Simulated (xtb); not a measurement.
**AlB2NH4 (SMILES [BH]1N[BH][AlH]1): GFN2-xTB**

We compute a structure relaxation of AlB2NH4. 

The results are computed with xtb 6.7.1.

1 further run of the same task is left out (set aside as unsound or not needed).

## Step 1: The structure to begin with

AlB2NH4: 8 atoms, total charge 0, spin state singlet. As SMILES, `[BH]1N[BH][AlH]1`. All atoms were displaced at random from a relaxed shape. The run starts from this shape.

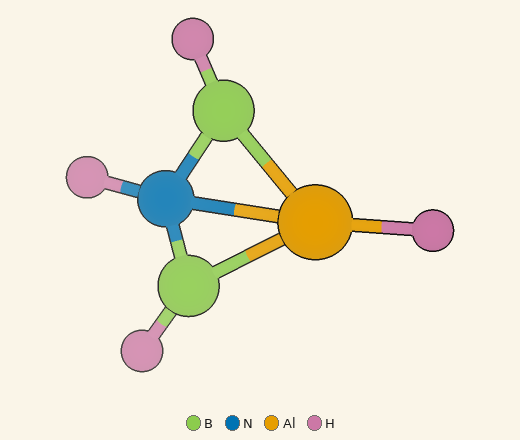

Viewed from a chosen angle; boron green, nitrogen blue, aluminium amber, hydrogen pink.

## Step 2: A structure relaxation at GFN2-xTB

xtb.inp reads:

```
$chrg 0
$spin 0
$opt
   hessian=old
$end
```

coord reads:

```
$coord
     -1.899911748438      1.237260385576     -0.574609022715  b
      0.413264206194      1.373320666549      0.006141609905  n
      2.239136485069     -0.657171157100      0.754756614176  b
     -1.087764151857     -2.492378683030      0.044106207749  al
     -3.130501400794      2.889410141814     -1.435001327257  h
      1.437722532877      3.359252748180      0.024075110828  h
      4.177995488935     -0.242565245357      1.331482130150  h
     -1.890916652084     -5.517603441421     -0.259761753091  h
$end
```

Run with:

```
$ xtb coord -I xtb.inp -o tight --gfn 2 --parallel 1 | tee run.log
```

What it wrote:

```text
* xtb version 6.7.1
[...]
          :  # basis functions                  26          :
[...]
          :  # electrons                        18          :
[...]
          :  Hamiltonian                  GFN2-xTB          :
[...]
          :  net charge                          0          :
          :  unpaired electrons                  0          :
[...]
   *** convergence criteria satisfied after 15 iterations ***
[...]
   *** GEOMETRY OPTIMIZATION CONVERGED AFTER 12 ITERATIONS ***
[...]
   *** convergence criteria satisfied after 3 iterations ***
[...]
         ::                     SUMMARY                     ::
         :::::::::::::::::::::::::::::::::::::::::::::::::::::
         :: total energy              -8.448170876110 Eh    ::
         :: gradient norm              0.000141411381 Eh/a0 ::
         :: HOMO-LUMO gap              1.783443674072 eV    ::
         ::.................................................::
         :: SCC energy                -8.537184012624 Eh    ::
         :: -> isotropic ES            0.048964661061 Eh    ::
         :: -> anisotropic ES          0.007821593877 Eh    ::
         :: -> anisotropic XC         -0.007109428628 Eh    ::
         :: -> dispersion             -0.003656932242 Eh    ::
         :: repulsion energy           0.089013136514 Eh    ::
         :: add. restraining           0.000000000000 Eh    ::
         :: total charge               0.000000000000 e     ::
         :::::::::::::::::::::::::::::::::::::::::::::::::::::
[...]
         9        2.0000           -0.3234348              -8.8011 (HOMO)
        10                         -0.2578944              -7.0177 (LUMO)
[...]
     #   Z          covCN         q      C6AA      α(0)
     1   5 b        2.677     0.164    19.034     7.333
     2   7 n        3.065    -0.269    26.941     7.709
     3   5 b        2.677     0.164    19.033     7.333
     4  13 al       3.182     0.231    96.495    20.017
     5   1 h        0.936    -0.114     6.074     3.853
     6   1 h        0.860     0.142     1.460     1.893
     7   1 h        0.936    -0.114     6.073     3.853
     8   1 h        0.870    -0.204    11.204     5.242
[...]
molecular dipole:
                 x           y           z       tot (Debye)
 q only:        0.131       0.332       0.011
   full:        0.428       1.087       0.035       2.971
molecular quadrupole (traceless):
[...]
          | TOTAL ENERGY               -8.448170876110 Eh   |
          | GRADIENT NORM               0.000141411381 Eh/α |
          | HOMO-LUMO GAP               1.783443674072 eV   |
           -------------------------------------------------
[...]
```

Standard error:

```text
normal termination of xtb
```

Wall time 0.19 s (1 thread of Intel Xeon at 2.50GHz (Skylake/Cascade Lake), shared host).

Steps, from the record of the run:

| step | energy from the first frame kept (eV) |
| --- | --- |
| 0 | 0.0000 |
| 1 | -0.9925 |
| 2 | -1.2122 |
| 3 | -1.2405 |
| 4 | -1.2420 |
| 5 | -1.2431 |
| 6 | -1.2439 |
| 7 | -1.2439 |
| 8 | -1.2442 |
| 9 | -1.2443 |
| 10 | -1.2443 |
| 11 | -1.2444 |

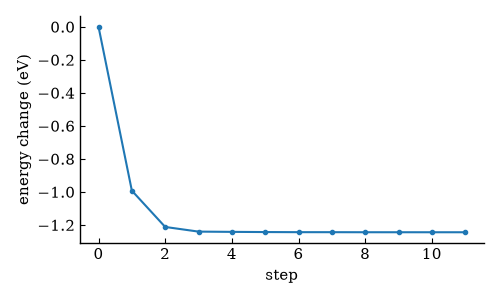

Energy along the run.

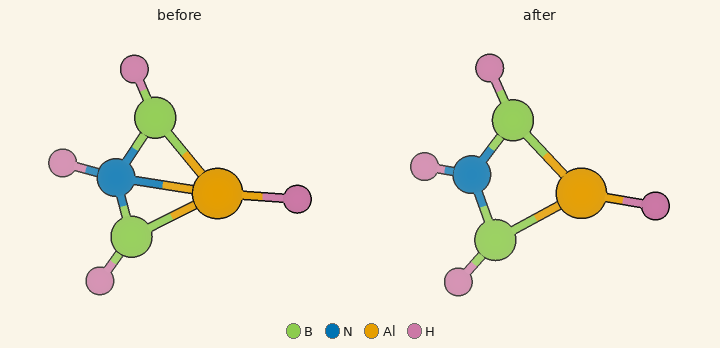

Before and after, at one scale.

After the run. Bond lengths: B1–N2 1.434 Å, N2–B3 1.434 Å, B1–Al4 2.078 Å, B3–Al4 2.078 Å, B1–H5 1.180 Å, N2–H6 1.013 Å, B3–H7 1.180 Å, Al4–H8 1.589 Å. Some angles: B1–N2–B3 122.0°, N2–B1–Al4 81.9°, N2–B3–Al4 81.9°, B1–Al4–B3 74.2°, B1–N2–H6 119.0°, B3–N2–H6 119.0°, N2–B1–H5 117.8°, Al4–B1–H5 160.4°, N2–B3–H7 117.8°, Al4–B3–H7 160.4°.

## Step 3: Outcome

Level: GFN2-xTB.

```
                      quantity         value
       total energy at the end   -8.44817 Eh
                 dipole moment        2.97 D
                   HOMO energy      -8.80 eV
                   LUMO energy      -7.02 eV
                 HOMO–LUMO gap       1.78 eV
             dispersion energy  -9.60 kJ/mol
mean polarisability (D4 model)    57.2 bohr³
```

What this shows: At the final geometry: Bond lengths: B1–N2 1.434 Å, N2–B3 1.434 Å, B1–Al4 2.078 Å, B3–Al4 2.078 Å, B1–H5 1.180 Å, N2–H6 1.013 Å, B3–H7 1.180 Å, Al4–H8 1.589 Å. Some angles: B1–N2–B3 122.0°, N2–B1–Al4 81.9°, N2–B3–Al4 81.9°, B1–Al4–B3 74.2°, B1–N2–H6 119.0°, B3–N2–H6 119.0°, N2–B1–H5 117.8°, Al4–B1–H5 160.4°, N2–B3–H7 117.8°, Al4–B3–H7 160.4°. The optimisation took 12 steps and changed the energy by -1.244 eV. Mulliken charges run from -0.27 on N2 to +0.23 on Al4.
